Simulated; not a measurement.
# PdPt3Se8: one candidate of a structure search, part 2 of 4

The task: take a trial cell of PdPt3Se8 to zero force and stress, then test the end with a random kick.

DFT PBE, scalar-relativistic, plane waves, PAW. Earlier steps stand in the parts before.

### 3 Full relaxation

Contents of input.yaml:

```yaml
crystal:
  lattice:
    - [5.7511567, 0.0, 0.0]
    - [0.0031189, 5.913774, 0.0]
    - [0.0373824, 0.0589118, 9.3332867]
  atoms:
    - { symbol: Pd, position: [0.5, 0.5, 0.0] }
    - { symbol: Pt, position: [0.0, 0.0, 0.0] }
    - { symbol: Pt, position: [0.5, 0.0, 0.5] }
    - { symbol: Pt, position: [0.0, 0.5, 0.5] }
    - { symbol: Se, position: [0.886498, 0.121011, 0.580041] }
    - { symbol: Se, position: [0.612635, 0.879217, 0.079516] }
    - { symbol: Se, position: [0.387462, 0.378936, 0.419995] }
    - { symbol: Se, position: [0.110802, 0.622313, 0.919796] }
    - { symbol: Se, position: [0.113502, 0.878989, 0.419959] }
    - { symbol: Se, position: [0.387365, 0.120783, 0.920484] }
    - { symbol: Se, position: [0.612538, 0.621064, 0.580005] }
    - { symbol: Se, position: [0.889198, 0.377687, 0.080204] }
basis:
  ecutwfc: 420
kpoints:
  mp_grid: { grid: [6, 6, 4] }
hamiltonian:
  xc: pbe
scf:
  occupations: { method: gaussian, width: 0.02 }
output:
  forces: true
  stress: true
  eigenvalues: true
  write_density: true
  write_potential: true
  elf: true
  volumetric_format: npy
relax:
  adjacent_minimum: "off"
  f_tol: 0.01
  max_steps: 80
  cell: { stress_tol: 0.05 }
```

The run is started by

```
> dft run input.yaml --threads 4 --pin off --max-ram 8192MiB --backend cpu --events-out ev --progress --plain --runs-dir out
```

Log:

```text
Warning: RAYON_NUM_THREADS=4 ignored (pool sized by the plan → 4); use --threads N
Engine: dft, x86_64-unknown-linux-gnu
Pseudopotentials: kind: paw
Pseudopotential: Pd, paw, valence charge 18, recommended cutoff 420 eV (normal), Pd.paw
Pseudopotential: Pt, paw, valence charge 18, recommended cutoff 420 eV (normal), Pt.paw
Pseudopotential: Se, paw, valence charge 16, recommended cutoff 420 eV (normal), Se.paw
Functional definition: PBE
  parameter kappa = 0.804
  parameter beta = 0.06672455060314922
  exchange = pbe_x(kappa = kappa, mu = beta*pi^2/3)
  correlation = pbe_c(beta = beta)
Crystal: 12 atoms, lattice volume = 317.435 Å³
Basis set: ecut = 420 eV, 6211 PW (Γ), exchange–correlation on 80×80×128 points (8 copies of the dense FFT grid, shifted against one another)
Bands: 120, of which v1, the nominal top of the filled ones, is band 100 counted from 1 (99 counted from 0)
Symmetry: 2 space group operations
Space group: P-1 (ITA 2), of the structure as read, at distance tolerance 6.8e-5 Å
k-points: 76 of 144
Non-local potential: Pd, projectors of the file, l = 0: 2, l = 1: 2, l = 2: 2, l = 3: 1
Non-local potential: Pt, projectors of the file, l = 0: 3, l = 1: 2, l = 2: 2, l = 3: 1
Non-local potential: Se, projectors of the file, l = 0: 2, l = 1: 2, l = 2: 3, l = 3: 1
PAW form: soft (Blöchl's): semilocal exchange-correlation on the pseudo side does not see the compensation charge
PAW one-centre angular grid: Pd, 590 points (default); XC on 64 Gauss nodes
PAW one-centre angular grid: Pt, 590 points (default); XC on 64 Gauss nodes
PAW one-centre angular grid: Se, 590 points (default); XC on 64 Gauss nodes
Initial density: superposition of atomic densities (neutral atoms: chi_scale 0, normalization atom), corrected by the library's trained network
Initial wavefunctions: pseudopotential atomic-orbital guess
Functional: x = pbe(κ = 0.804, μ = 0.2195149727645171), c = pbe(β = 0.06672455060314922)
SCF iter   1: F=—  HF=-88298.090287 eV  |F-HF|=—  |Δ(HF+E_count)|=         —  Δρ=3.52e-3  dr2=2.32e-2  ethr=1.77e-3  ⟨swp⟩=6.0  Hψ=32734  notcnv=0  defer=22
preconditioner: auto → Resta (q_TF=auto, 2.526 Å⁻¹)  ε∞=5.5  [insulator: Δε(μ)=1.096 eV  Ē_g=9.254 eV  σ=0.020 eV  W_gap=1.00  n_scr=96 (ndim 8)  ℏωp=19.6 eV  f_vac=0.200  D(μ)=0.00/eV (n_scr^D=0)  ε∞_Penn≈5.5]
SCF iter   2: F=—  HF=-88298.092628 eV  |F-HF|=—  |Δ(HF+E_count)|=   2.34e-3  Δρ=1.89e-3  dr2=6.67e-3  ethr=1.16e-5  ⟨swp⟩=2.0  Hψ=17694  notcnv=0  defer=926
SCF iter   3: F=—  HF=-88298.092899 eV  |F-HF|=—  |Δ(HF+E_count)|=   2.71e-4  Δρ=9.97e-4  dr2=2.19e-3  ethr=3.33e-6  ⟨swp⟩=2.0  Hψ=15303  notcnv=0  defer=926
SCF iter   4: F=—  HF=-88298.093224 eV  |F-HF|=—  |Δ(HF+E_count)|=   3.24e-4  Δρ=1.72e-4  dr2=1.24e-4  ethr=1.10e-6  ⟨swp⟩=2.0  Hψ=11829  notcnv=0  defer=926
SCF iter   5: F=—  HF=-88298.093291 eV  |F-HF|=—  |Δ(HF+E_count)|=   6.75e-5  Δρ=9.69e-5  dr2=4.69e-5  ethr=6.18e-8  ⟨swp⟩=2.0  Hψ=11030  notcnv=0  defer=926
SCF iter   6: F=—  HF=-88298.093159 eV  |F-HF|=—  |Δ(HF+E_count)|=   1.32e-4  Δρ=3.17e-5  dr2=4.64e-6  ethr=2.34e-8  ⟨swp⟩=2.0  Hψ=11054  notcnv=0  defer=926
SCF iter   7: F=—  HF=-88298.093163 eV  |F-HF|=—  |Δ(HF+E_count)|=   3.84e-6  Δρ=1.05e-5  dr2=5.21e-7  ethr=2.32e-9  ⟨swp⟩=2.0  Hψ=14882  notcnv=0  defer=926
SCF iter   8: F=—  HF=-88298.093163 eV  |F-HF|=—  |Δ(HF+E_count)|=   5.20e-7  Δρ=6.85e-6  dr2=2.32e-7  ethr=5.00e-11  ⟨swp⟩=13.2  Hψ=69285  notcnv=0
SCF iter   9: F=-88298.093163 eV  HF=-88298.093163 eV  |F-HF|=9.97e-9  |Δ(HF+E_count)|=   2.12e-9  Δρ=2.05e-6  dr2=1.70e-8  ethr=5.00e-11  ⟨swp⟩=5.4  Hψ=55058  notcnv=0
SCF 1 converged in 9 iterations: F = -88298.093163 eV  dr2 = 1.70e-8
relax step   1: F+E_penalty+E_count = -88298.09316319 eV  Δ(F+E_penalty+E_count) = +0.000e0 eV  max|allowed force component| = 1.540e-3 eV/Å  Δτ_max = 0.0000 Å  P = +0.011 GPa  Ω = 317.435 Å³  (9 SCF iters, dr2 threshold 1.00e-7 eV, accepted)
Initial density: handed on by an earlier stage of this run
Initial wavefunctions: pseudopotential atomic-orbital guess (no wavefunctions were taken with the density)
iter 1 solved again at ethr=7.05e-8 eV; its pass at ethr=3.10e-3 eV (dr2=1.41e-4 eV) is discarded
SCF iter   1: F=—  HF=-88298.093313 eV  |F-HF|=—  |Δ(HF+E_count)|=         —  Δρ=2.17e-6  dr2=1.79e-8  ethr=7.05e-8  ⟨swp⟩=3.3  Hψ=56969  notcnv=0
eigensolver tolerance schedule: the retry pair's looser diagonalisation over-reported the residual by 7857.03 of it (diagonalisation noise at 0.22 of the residual, at the tolerance the schedule requests for it); recorded, not acted on — ethr = c·dr2/N_el stays at c = 1.0e-1
preconditioner: auto → Resta (q_TF=auto, 2.526 Å⁻¹)  ε∞=5.5  [insulator: Δε(μ)=1.076 eV  Ē_g=9.258 eV  σ=0.020 eV  W_gap=1.00  n_scr=96 (ndim 8)  ℏωp=19.6 eV  f_vac=0.202  D(μ)=0.00/eV (n_scr^D=0)  ε∞_Penn≈5.5]
SCF iter   2: F=—  HF=-88298.093163 eV  |F-HF|=—  |Δ(HF+E_count)|=   1.50e-4  Δρ=1.23e-6  dr2=6.53e-9  ethr=8.97e-12  ⟨swp⟩=3.3  Hψ=22529  notcnv=0
SCF iter   3: F=—  HF=-88298.093163 eV  |F-HF|=—  |Δ(HF+E_count)|=   5.50e-9  Δρ=7.63e-7  dr2=2.88e-9  ethr=3.27e-12  ⟨swp⟩=2.0  Hψ=11321  notcnv=0
SCF iter   4: F=—  HF=-88298.093163 eV  |F-HF|=—  |Δ(HF+E_count)|=   4.07e-9  Δρ=3.39e-7  dr2=4.58e-10  ethr=1.44e-12  ⟨swp⟩=2.0  Hψ=12464  notcnv=0
SCF iter   5: F=-88298.093163 eV  HF=-88298.093163 eV  |F-HF|=0.00e0  |Δ(HF+E_count)|=  5.82e-11  Δρ=1.91e-7  dr2=1.10e-10  ethr=1.00e-12  ⟨swp⟩=5.1  Hψ=44022  notcnv=0
SCF 2 converged in 5 iterations: F = -88298.093163 eV  dr2 = 1.10e-10
relax step   2: F+E_penalty+E_count = -88298.09316320 eV  Δ(F+E_penalty+E_count) = -7.698e-9 eV  max|allowed force component| = 1.552e-3 eV/Å  Δτ_max = 0.0000 Å  P = +0.011 GPa  Ω = 317.435 Å³  stress off target by 1.70e-2 GPa  SCF on the basis re-selected at this cell (its energy is not comparable with the rows above)  (5 SCF iters)
basis re-selected at this cell: Δ(F+E_penalty+E_count) = -7.698e-9 eV, ΔP = +0.000 GPa vs the last step (what re-selecting the basis moved, of the pressure what is left beyond the Pulay correction that the steps carried, after the strain that the cell walked since its last selection, with what the two solves' SCF thresholds leave and, on support functions, any second-order correction that the steps lacked; it is no measure of the basis error at this ecutwfc). This SCF's stress stands 1.70e-2 GPa from its target on what of the cell is left free (relax.cell.stress_tol is 5.00e-2 GPa) and its largest allowed force component is 1.55e-3 eV/Å (relax.f_tol is 1.00e-2 eV/Å): within both
SCF converged after 5 iterations
Free energy (F): -88298.093163 eV
Harris-Foulkes:  -88298.093163 eV  (|F-HF|=0.00e0)
Internal energy: -88298.093163 eV  (E = F + TS)
E sigma→0 (E₀):  -88298.093163 eV
Fermi energy:    8.685810 eV
--- Per-component energies (eV) ---
  E_band       = -4624.581560
  E_kinetic    = 3368.924102
  E_local      = -33284.990618  (includes V_loc(G=0)·N_el)
  E_nonlocal   = -3937.379086
  E_hartree    = 15294.475637
  E_xc         = -1782.808719
  E_vxc        = -1898.714963  (∫ρ·V_xc dr)
  E_paw        = -47412.285680  (= ΣΔE_a)
  E_vpaw       = 538.631560  (= ΣTr[D̂ρ^β])
  E_aug_tail   = -0.003841  (compensation charges beyond the density's cutoff)
  E_ewald      = -20544.024957
  E_smearing   = -0.000000  (= −TS)
  E_closure    = -0.000000  (closes the sum)
  Σ components = -88298.093163   (vs F -88298.093163, Δ=0.00e0)
--- Forces (eV/Å), atoms counted from 1 ---
  atom   1  Pd     0.00000000     0.00000000     0.00000000
  atom   2  Pt     0.00000000     0.00000000     0.00000000
  atom   3  Pt     0.00000000     0.00000000     0.00000000
  atom   4  Pt     0.00000000     0.00000000     0.00000000
  atom   5  Se    -0.00001084    -0.00097855     0.00072517
  atom   6  Se     0.00052588     0.00050272     0.00035697
  atom   7  Se    -0.00103476    -0.00031811    -0.00155218
  atom   8  Se     0.00150398     0.00098960    -0.00105987
  atom   9  Se     0.00001084     0.00097855    -0.00072517
  atom  10  Se    -0.00052588    -0.00050272    -0.00035697
  atom  11  Se     0.00103476     0.00031811     0.00155218
  atom  12  Se    -0.00150398    -0.00098960     0.00105987
  max |Σ_I F_I| component: 0.00e0 eV/Å
--- Stress (GPa, compression-positive) ---
        0.015067      -0.003345      -0.000827
       -0.003345       0.008979       0.003016
       -0.000827       0.003016       0.008298
  P = ⅓ Tr σ = 0.0108 GPa (0.108 kbar)
--- Band table (eV; the first three rows and the last of 76) ---
  k-point 0: bands = ["-89.6042", "-89.6016", "-89.5852", "-75.8961", "-44.1555", "-44.1533", "-44.1343", "-44.0920", "-44.0888", "-44.0735", "-43.3124", "-43.3102", "-43.2918", "-41.9103", "-41.8629", "-41.1474", "-40.1083", "-40.0970", "-40.0651", "-40.0539", "-40.0526", "-40.0491", "-40.0411", "-40.0377", "-39.9975", "-39.9972", "-39.9876", "-39.9860", "-39.9827", "-39.9714", "-39.9490", "-39.9392", "-39.9371", "-39.9318", "-39.9266", "-39.9216", "-39.8940", "-39.8889", "-39.8876", "-39.8833", "-39.8830", "-39.8789", "-39.8780", "-39.8776", "-39.8724", "-39.8720", "-39.8681", "-39.8617", "-39.7741", "-39.7683", "-39.7656", "-39.7654", "-39.7614", "-39.7596", "-39.7568", "-39.7525", "-6.8926", "-6.6991", "-5.8971", "-5.7832", "-3.9879", "-3.7746", "-3.6166", "-3.4366", "1.8634", "2.1472", "2.6588", "2.8346", "3.0164", "3.2267", "3.3700", "3.6222", "3.8687", "4.0390", "4.0997", "4.2199", "4.6836", "4.7501", "5.0048", "5.1374", "5.3530", "5.5911", "5.6126", "5.6582", "5.6889", "5.7739", "5.9303", "5.9909", "6.0728", "6.1477", "6.1653", "6.2266", "6.6195", "6.8409", "6.9163", "7.0252", "7.4498", "7.5238", "7.6173", "8.0837", "9.6171", "9.8134", "9.9165", "10.0712", "10.0911", "10.3583", "11.2369", "11.6858", "12.3060", "12.5205", "12.9163", "13.0195", "13.5404", "13.7289", "13.9725", "15.2806", "15.3305", "16.2249", "16.2961", "16.5216"]
  k-point 1: bands = ["-89.6042", "-89.6016", "-89.5852", "-75.8961", "-44.1555", "-44.1533", "-44.1343", "-44.0920", "-44.0888", "-44.0735", "-43.3124", "-43.3102", "-43.2918", "-41.9103", "-41.8629", "-41.1474", "-40.1083", "-40.0970", "-40.0651", "-40.0539", "-40.0526", "-40.0491", "-40.0411", "-40.0377", "-39.9975", "-39.9972", "-39.9876", "-39.9860", "-39.9827", "-39.9714", "-39.9490", "-39.9392", "-39.9371", "-39.9318", "-39.9266", "-39.9216", "-39.8940", "-39.8889", "-39.8876", "-39.8833", "-39.8830", "-39.8789", "-39.8780", "-39.8776", "-39.8724", "-39.8720", "-39.8681", "-39.8617", "-39.7741", "-39.7683", "-39.7656", "-39.7654", "-39.7614", "-39.7596", "-39.7568", "-39.7525", "-6.8866", "-6.7062", "-5.8969", "-5.7834", "-3.9774", "-3.7837", "-3.6138", "-3.4398", "1.8659", "2.1441", "2.6581", "2.8362", "3.0092", "3.2245", "3.3564", "3.5966", "3.8876", "4.0726", "4.0960", "4.2255", "4.7207", "4.7753", "4.9700", "5.0848", "5.4224", "5.5994", "5.6142", "5.6529", "5.6852", "5.7757", "5.8488", "5.8994", "6.1029", "6.1629", "6.1758", "6.2209", "6.7302", "6.9168", "6.9591", "7.0712", "7.4019", "7.5018", "7.5963", "7.9581", "9.5994", "9.8049", "9.8710", "10.0259", "10.0392", "10.2969", "11.3026", "11.6873", "12.4491", "12.5988", "12.8844", "13.3504", "13.4285", "13.6546", "13.8436", "15.0937", "15.5827", "16.2757", "16.4162", "16.5665"]
  k-point 2: bands = ["-89.6042", "-89.6016", "-89.5852", "-75.8961", "-44.1555", "-44.1533", "-44.1343", "-44.0920", "-44.0888", "-44.0735", "-43.3124", "-43.3102", "-43.2918", "-41.9103", "-41.8629", "-41.1474", "-40.1083", "-40.0970", "-40.0651", "-40.0539", "-40.0526", "-40.0491", "-40.0411", "-40.0377", "-39.9975", "-39.9972", "-39.9876", "-39.9860", "-39.9827", "-39.9714", "-39.9490", "-39.9392", "-39.9371", "-39.9318", "-39.9266", "-39.9216", "-39.8940", "-39.8889", "-39.8876", "-39.8833", "-39.8830", "-39.8789", "-39.8780", "-39.8776", "-39.8724", "-39.8720", "-39.8681", "-39.8617", "-39.7741", "-39.7683", "-39.7656", "-39.7654", "-39.7614", "-39.7596", "-39.7568", "-39.7525", "-6.8801", "-6.7138", "-5.8967", "-5.7836", "-3.9659", "-3.7938", "-3.6110", "-3.4431", "1.8685", "2.1409", "2.6574", "2.8379", "3.0018", "3.2222", "3.3434", "3.5748", "3.9103", "4.0558", "4.1435", "4.2217", "4.7754", "4.8112", "4.9162", "5.0307", "5.5524", "5.5673", "5.6063", "5.6298", "5.7061", "5.7572", "5.7863", "5.8107", "6.1339", "6.1665", "6.1892", "6.2106", "6.8856", "6.9056", "7.0600", "7.1408", "7.3289", "7.4339", "7.6563", "7.7718", "9.5822", "9.7961", "9.8282", "9.9802", "9.9910", "10.2392", "11.3915", "11.6398", "12.6606", "12.8285", "12.8878", "12.9667", "13.6403", "13.7499", "14.1635", "14.2986", "16.1659", "16.1928", "16.3800", "16.4581"]
  k-point 75: bands = ["-89.6042", "-89.6016", "-89.5852", "-75.8961", "-44.1554", "-44.1534", "-44.1344", "-44.0919", "-44.0888", "-44.0736", "-43.3124", "-43.3102", "-43.2918", "-41.9103", "-41.8630", "-41.1474", "-40.1065", "-40.0952", "-40.0660", "-40.0551", "-40.0541", "-40.0481", "-40.0429", "-40.0367", "-39.9976", "-39.9955", "-39.9864", "-39.9855", "-39.9825", "-39.9712", "-39.9500", "-39.9404", "-39.9391", "-39.9307", "-39.9286", "-39.9205", "-39.8926", "-39.8903", "-39.8881", "-39.8823", "-39.8818", "-39.8796", "-39.8795", "-39.8781", "-39.8717", "-39.8715", "-39.8688", "-39.8614", "-39.7725", "-39.7698", "-39.7644", "-39.7641", "-39.7622", "-39.7612", "-39.7557", "-39.7535", "-6.0385", "-6.0303", "-5.9592", "-5.9574", "-4.4498", "-4.4352", "-4.2440", "-4.1074", "1.8279", "1.8347", "2.1726", "2.2600", "3.6015", "3.6082", "3.7285", "3.7943", "3.8020", "3.8582", "3.8653", "3.9309", "5.2238", "5.2273", "5.3232", "5.4268", "6.0439", "6.0446", "6.0700", "6.1077", "6.2332", "6.2422", "6.3362", "6.3512", "6.3565", "6.3623", "6.3770", "6.4695", "6.8042", "6.8120", "6.8310", "6.9949", "7.0202", "7.0428", "7.1183", "7.1900", "9.3941", "9.8951", "9.9292", "9.9448", "10.8334", "10.8575", "10.8726", "10.9858", "12.7907", "12.8079", "12.8447", "12.9613", "13.5652", "13.6556", "13.6595", "14.5278", "15.9110", "15.9349", "15.9955", "16.0300"]
--- Relaxed structure (1 steps of the walk, 1 accepted, 1 SCFs on fresh bases) ---
  F+E_penalty+E_count = -88298.09316320 eV   max|allowed force component| = 1.552e-3 eV/Å   (the final SCF, on the basis selected at the relaxed cell)
  cell:  # Å, volume = 317.4348 Å³
    - [5.7511567, 0.0, 0.0]
    - [0.0031189, 5.913774, 0.0]
    - [0.0373824, 0.0589118, 9.3332867]
  atoms:
    - { symbol: Pd, position: [0.49999999999999994, 0.5, 0.0] }
    - { symbol: Pt, position: [0.0, 0.0, 0.0] }
    - { symbol: Pt, position: [0.5000000000000001, 0.0, 0.5] }
    - { symbol: Pt, position: [-8.673617379884035e-19, 0.5, 0.5] }
    - { symbol: Se, position: [0.8864979999999999, 0.12101100000000001, 0.580041] }
    - { symbol: Se, position: [0.612635, 0.8792170000000001, 0.079516] }
    - { symbol: Se, position: [0.3874619999999999, 0.378936, 0.419995] }
    - { symbol: Se, position: [0.110802, 0.6223130000000001, 0.919796] }
    - { symbol: Se, position: [0.113502, 0.8789890000000001, 0.419959] }
    - { symbol: Se, position: [0.387365, 0.12078300000000003, 0.920484] }
    - { symbol: Se, position: [0.612538, 0.621064, 0.5800049999999999] }
    - { symbol: Se, position: [0.889198, 0.37768700000000005, 0.080204] }
```

Wall time 49 s (4 threads of Intel Xeon 6975P-C (Granite Rapids), shared host); peak memory 2.4 GiB.

Step by step:

```csv
step,energy from step 1 (eV/cell),largest force component (eV/Å),pressure (GPa),volume (Å³)
1,0.0000,0.0015,0.01,317.43
2,0.0000,0.0016,0.01,317.43
```

Step 1 is the start. Step 2 repeats the geometry before it on a plane-wave basis chosen anew for that cell, so its energy need not be comparable with the rows above.

|  | before | after | change |
| --- | --- | --- | --- |
| a (Å) | 5.751 | 5.751 | 0.0 % |
| b (Å) | 5.914 | 5.914 | 0.0 % |
| c (Å) | 9.334 | 9.334 | 0.0 % |
| volume (Å³/atom) | 26.45 | 26.45 | 0.0 % |
| shortest distance (Å) | 2.431 | 2.431 | 0.0 % |
| space group (0.01 Å) | P-1 | P-1 | same |

The run keeps the 2 symmetry operations of the start, so it could not have lowered the symmetry.

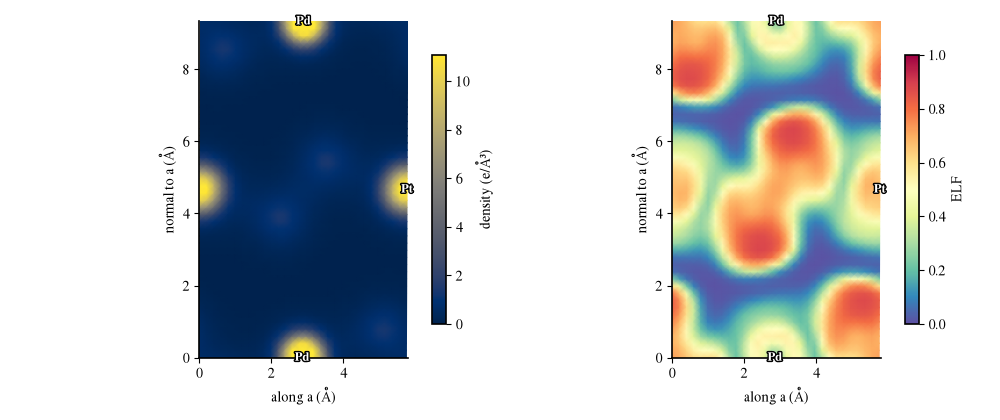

Density (left) and ELF (right) in a lattice plane of the grid's cell (edges 5.75 and 9.33 Å, at 0.500 of the third edge), which holds Pd and Pt. Only atoms in the plane are labelled; the density scale stops at 11.08 e/Å³. Both are smooth fields of the valence electrons: close to the nuclei they are not physical.

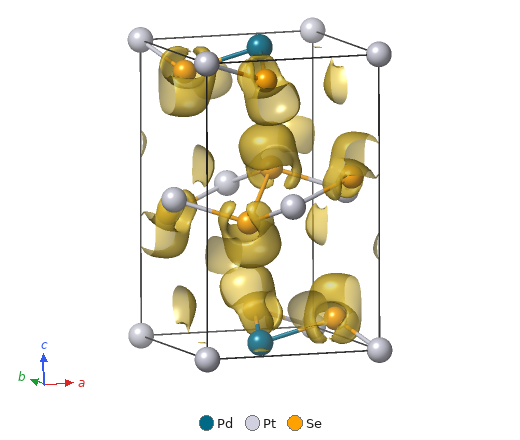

Surface of ELF = 0.76, drawn in one cell.

Maxima of ELF outside the ion cores: 0.91 beside Se, off the lines to its neighbours, 1.0 Å from Se; 0.82 on the Se–Pd line, 0.8 Å from Se; 0.82 in the shell around Se, 0.8 Å from Se.

### 4 A run with other settings

input.yaml, as its differences from that of step 3:

```diff
@@ -6,3 +6,3 @@
   atoms:
-    - { symbol: Pd, position: [0.5, 0.5, 0.0] }
+    - { symbol: Xx, position: [0.5, 0.5, 0.0] }
     - { symbol: Pt, position: [0.0, 0.0, 0.0] }
@@ -26,14 +26,6 @@
   occupations: { method: gaussian, width: 0.02 }
+  max_iter: 100
 output:
   forces: true
+  eigenvalues: true
   stress: true
-  eigenvalues: true
-  write_density: true
-  write_potential: true
-  elf: true
-  volumetric_format: npy
-relax:
-  adjacent_minimum: "off"
-  f_tol: 0.01
-  max_steps: 80
-  cell: { stress_tol: 0.05 }
```

The run is started by

```
> dft run input.yaml --threads 4 --pin off --max-ram 8192MiB --backend cpu --events-out ev --progress --plain --runs-dir out
```

Log:

```text
Error: YAML parse error: error: line 7 column 17: `Xx` is not an element symbol (H … Og, case-exact)
 --> <input>:7:17
  |
5 |     - [0.0373824, 0.0589118, 9.3332867]
6 |   atoms:
7 |     - { symbol: Xx, position: [0.5, 0.5, 0.0] }
  |                 ^ `Xx` is not an element symbol (H … Og, case-exact)
8 |     - { symbol: Pt, position: [0.0, 0.0, 0.0] }
9 |     - { symbol: Pt, position: [0.5, 0.0, 0.5] }
  |
```

It took 0.02 s on 4 threads of Intel Xeon 6975P-C (Granite Rapids), shared host; peak memory 0.027 GiB.

### 5 Reading the log

The program refused the input before any cycle. It says: «line 7 column 17: `Xx` is not an element symbol (H … Og, case-exact)»

The element symbol can't be resolved, so no basis or potential can be found for that atom.

What to do: mend the symbol.

[end of part 2 of 4]
